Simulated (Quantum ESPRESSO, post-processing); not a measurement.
# Complex bands of CdF2 (fluorite type) under compression and tension, part 4 of 4

Wanted: energy, gap and decay constants of CdF2 (fluorite type) over a range of lattice constants.

Quantum ESPRESSO 7.5; plane-wave DFT, PBE, GBRV ultrasoft pseudopotentials.

So far. Step 6 (Ground state, a = 5.481 Å): The run needed 9 iterations to bring the estimated error under 1e-09 Ry.

**10. Ground state, a = 5.81 Å**

a4.scf.in

```
&control
  prefix = 'a4.scf'
  outdir = './out'
  pseudo_dir = './pseudo'
  calculation = 'scf'
  tprnfor = .true.
/
&system
  ibrav = 0
  nat = 6
  ntyp = 2
  ecutwfc = 40
  ecutrho = 200
  occupations = 'fixed'
  nbnd = 30
/
&electrons
  conv_thr = 1e-09
  mixing_beta = 0.6
  electron_maxstep = 120
/
ATOMIC_SPECIES
  Cd  112.4140  cd_pbe_v1.uspp.F.UPF
  F   18.9984  f_pbe_v1.4.uspp.F.UPF
CELL_PARAMETERS angstrom
  4.10829039869384 0.00000000000000 0.00000000000000
  0.00000000000000 4.10829039869384 0.00000000000000
  0.00000000000000 0.00000000000000 5.81000000000000
ATOMIC_POSITIONS crystal
  Cd  0.000000000000 0.000000000000 0.000000000000
  F   0.500000000000 0.000000000000 0.250000000000
  F   0.000000000000 0.500000000000 0.250000000000
  Cd  0.500000000000 0.500000000000 0.500000000000
  F   0.500000000000 0.000000000000 0.750000000000
  F   0.000000000000 0.500000000000 0.750000000000
K_POINTS automatic
  6 6 6 0 0 0
```

Run with:

```console
$ OMP_NUM_THREADS=1 mpirun -n 4 pw.x -nk 4 -in a4.scf.in > a4.scf.out
```

The program printed:

```text
[banner, memory and clock lines left out]
Program PWSCF v.7.5 starts
[...]
Message from routine setup:
[...]
number of electrons       =        52.00
     number of Kohn-Sham states=           30
     kinetic-energy cutoff     =      40.0000  Ry
     charge density cutoff     =     200.0000  Ry
[...]
number of k points=    40
[...]
Dense  grid:    31469 G-vectors     FFT dimensions: (  36,  36,  50)
[...]
negative rho (up, down):  4.183E-02 0.000E+00
     Starting wfcs are   34 randomized atomic wfcs
[...]
negative rho (up, down):  4.117E-02 0.000E+00
[...]
estimated scf accuracy    <       0.31415760 Ry
[...]
negative rho (up, down):  4.155E-02 0.000E+00
[...]
estimated scf accuracy    <       0.24276307 Ry
[...]
negative rho (up, down):  4.163E-02 0.000E+00
[...]
estimated scf accuracy    <       0.00590344 Ry
[...]
negative rho (up, down):  4.159E-02 0.000E+00
[...]
estimated scf accuracy    <       0.00027095 Ry
[...]
negative rho (up, down):  4.160E-02 0.000E+00
[...]
estimated scf accuracy    <       0.00000778 Ry
[...]
negative rho (up, down):  4.161E-02 0.000E+00
[...]
estimated scf accuracy    <       0.00000676 Ry
[...]
negative rho (up, down):  4.161E-02 0.000E+00
[...]
estimated scf accuracy    <       0.00000004 Ry
[...]
negative rho (up, down):  4.161E-02 0.000E+00
[...]
estimated scf accuracy    <       0.00000005 Ry
[...]
negative rho (up, down):  4.161E-02 0.000E+00
[...]
estimated scf accuracy    <          1.8E-09 Ry
[...]
negative rho (up, down):  4.161E-02 0.000E+00
[...]
highest occupied, lowest unoccupied level (ev):     2.1415    4.4229
!    total energy              =    -424.19832190 Ry
     estimated scf accuracy    <          1.4E-11 Ry
[...]
one-electron contribution =    -153.63442524 Ry
     hartree contribution      =     116.13326860 Ry
     xc contribution           =    -116.04607786 Ry
     ewald contribution        =    -270.65108740 Ry
     convergence has been achieved in  10 iterations
     negative rho (up, down):  4.161E-02 0.000E+00
[...]
Total force =     0.000000     Total SCF correction =     0.000000
[...]
```

Wall time 9.4 s (4 MPI ranks of Intel Xeon 6975P-C (Granite Rapids), shared host); peak memory 0.43 GiB; 37 s of CPU time.

Numbers from this step:

| Item | Value |
| --- | --- |
| free energy | -5771.5122 eV |
| valence top, on the run's zero | 2.141 eV |
| conduction bottom, on the run's zero | 4.423 eV |
| gap by band count | 2.281 eV |

**11. Complex band structure, a = 5.81 Å**

a4.cbs.in

```
&inputcond
  outdir = './out'
  prefixl = 'a4.scf'
  band_file = 'a4.cbs'
  ikind = 0
  ewind = 4.0
  epsproj = 1e-05
  nz1 = 7
  energy0 = 9.99
  denergy = -0.37
/
3
  0.00000000 0.00000000 1.00000000
  0.50000000 0.00000000 1.00000000
  0.50000000 0.50000000 1.00000000
31
```

Run with:

```console
$ OMP_NUM_THREADS=1 mpirun -n 4 pwcond.x -in a4.cbs.in > a4.cbs.out
```

The program printed:

```text
[banner, memory and clock lines left out]
Program PWCOND v.7.5 starts
[citation notice left out]

[...]
./out/a4.scf.save/

[...]
negative rho (up, down):  4.161E-02 0.000E+00
     Reading collected, re-writing distributed wavefunctions

===== INPUT FILE containing the left lead =====

     GEOMETRY:

     lattice parameter (alat)  =       7.7635  a.u.
     the volume                =     661.7516 (a.u.)^3
     the cross section         =      60.2726 (a.u.)^2
     l of the unit cell        =       1.4142 (alat)
[...]
Right moving states:
   k1(2pi/a)   k2(2pi/a)   E-Ef (eV)
  -0.3838027   0.0000000  -0.7400000
  -0.3838027   0.0000000  -0.7400000
 Left moving states:
   k1(2pi/a)   k2(2pi/a)   E-Ef (eV)
   0.3838027   0.0000000  -0.7400000
   0.3838027   0.0000000  -0.7400000

---  E-Ef =   -1.1100000  k =    0.5000000   0.5000000
---  ie =         31  ik =          3
 Nchannels of the left tip =            2
 Right moving states:
   k1(2pi/a)   k2(2pi/a)   E-Ef (eV)
   0.4912861   0.0000000  -1.1100000
   0.4912861   0.0000000  -1.1100000
 Left moving states:
   k1(2pi/a)   k2(2pi/a)   E-Ef (eV)
  -0.4912861   0.0000000  -1.1100000
  -0.4912861   0.0000000  -1.1100000

[...]
```

The job ended after 67 s (4 MPI ranks; peak memory 0.33 GiB; 4.5 min of CPU time).

Read from the output:

- peak of the smallest κ at the zone centre: 0.27 Å⁻¹
- peak of the smallest κ at (1/2, 0): 0.589 Å⁻¹

K across = (0, 0) in the cell's reciprocal vectors; values within 0.0025 1/Å of each other count once, columns are sorted by size at each energy, a dash where no further value was kept. Im kz of the slowest decaying states against energy, zero at the highest filled level of the SCF mesh:

| energy (eV) | decay 1 (Å⁻¹) | decay 2 (Å⁻¹) | decay 3 (Å⁻¹) |
| --- | --- | --- | --- |
| -1.11 | 0.753 | 0.899 | 1.27 |
| -0.37 | 0.139 | 0.561 | 1.28 |
| 0.00 | 0.22 | 0.292 | 0.387 |
| 0.37 | 0.257 | 0.575 | 0.639 |
| 0.74 | 0.27 | 0.672 | 0.692 |
| 1.48 | 0.24 | 0.774 | 0.781 |
| 2.22 | 0.076 | 0.829 | 0.842 |
| 2.96 | 0.866 | 0.881 | 1.21 |
| 3.33 | 0.879 | 0.895 | 1.24 |
| 4.07 | 0.896 | 0.915 | 1.28 |
| 4.81 | 0.903 | 0.927 | 1.30 |
| 5.55 | 0.9 | 0.932 | 1.30 |
| 5.92 | 0.896 | 0.933 | 1.07 |
| 6.66 | 0.176 | 0.87 | 0.88 |
| 7.40 | 0.238 | 0.69 | 0.855 |
| 8.14 | 0.196 | 0.507 | 0.819 |
| 8.51 | 0.43 | 0.797 | 0.906 |
| 9.25 | 0.349 | 0.739 | 0.889 |
| 9.99 | 0.292 | 0.655 | 0.867 |

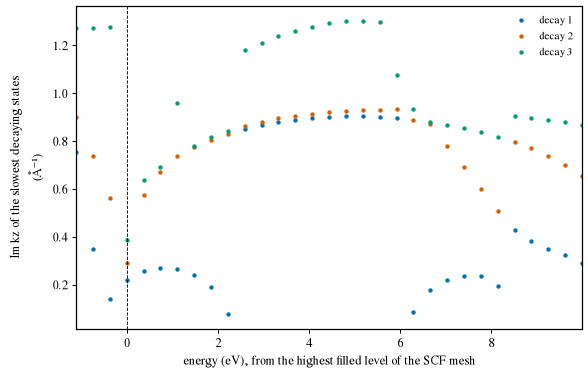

Im kz of the slowest decaying states, plotted against energy.

**12. The series side by side**

Energy, gap and decay by lattice constant:

| a (Å) | energy over the lowest (eV a cell) | gap on the mesh (eV) | slowest κ at mid-gap (1/Å) | at k across | peak of κ at the zone centre (1/Å) |
| --- | --- | --- | --- | --- | --- |
| 5.152 | 1.050 | 3.54 | 0.341 | the zone centre | 0.359 |
| 5.317 | 0.243 | 3.20 | 0.319 | the zone centre | 0.334 |
| 5.481 | 0.000 | 2.88 | 0.300 | the zone centre | 0.310 |
| 5.646 | 0.159 | 2.57 | 0.279 | the zone centre | 0.289 |
| 5.810 | 0.598 | 2.28 | 0.263 | the zone centre | 0.270 |

**13. Worked from the printed numbers**

Through 10 Å of barrier T ∝ exp(−2κd) is exp(−20 × 0.341) = 0.0011 at a = 5.152 Å and exp(−20 × 0.263) = 0.0052 at 5.810 Å, interfaces aside.

**14. What came out**

```yaml
lattice_constant_of_least_energy: 5.490 Å
at_a_5p152_a_gap_slowest_decay_at_mid_gap: 3.54 eV, 0.341 1/Å
at_a_5p317_a_gap_slowest_decay_at_mid_gap: 3.20 eV, 0.319 1/Å
at_a_5p481_a_gap_slowest_decay_at_mid_gap: 2.88 eV, 0.300 1/Å
at_a_5p646_a_gap_slowest_decay_at_mid_gap: 2.57 eV, 0.279 1/Å
at_a_5p810_a_gap_slowest_decay_at_mid_gap: 2.28 eV, 0.263 1/Å
```

**Reading.** At a = 5.481 Å, the point nearest the energy minimum, the gap is 2.88 eV and the slowest state decays with κ = 0.300 1/Å at mid-gap (PBE, GBRV ultrasoft). A third-order Birch-Murnaghan fit puts the least energy at a = 5.490 Å. As the lattice grows from 5.15 to 5.81 Å the gap falls (3.54 to 2.28 eV) and the slowest decay at mid-gap falls (0.341 to 0.263 1/Å). Of the three points across the current, the slowest decay belongs to the zone centre throughout. In a two-band model κ at mid-gap is 0.5123 √(m* E_g/4) with m* in electron masses; the values here ask for m* of 0.46 to 0.50, while κ/E_g runs from 0.096 to 0.115 1/(Å eV). κ at mid-gap is interpolated between grid points. Where the gap is indirect this mass is a fitting number, not a band mass. The structure type is imposed. Only three points across the current were solved, and the gap is that of the SCF mesh. A semilocal gap is too small, and so are decay constants deep inside it. Spin-orbit coupling is left out; depending on the atoms that carry the levels of interest, it can split and shift them by tens to hundreds of meV.

[Logs are printed without paths, hosts, clocks, repeated set-up lines and the standing remarks that a program may print on its own settings, such as how far it seeks lower states.]

[Hosts, paths, dates, database ids (printed as entryN), source tags and the programs' standing remarks are cut or masked in the printed files.]

[Maps of the electrostatic potential energy from the unnamed code leave out the sawtooth potential of an applied field or a dipole correction, so their vacuum need not be flat; planar profiles and work functions include it.]
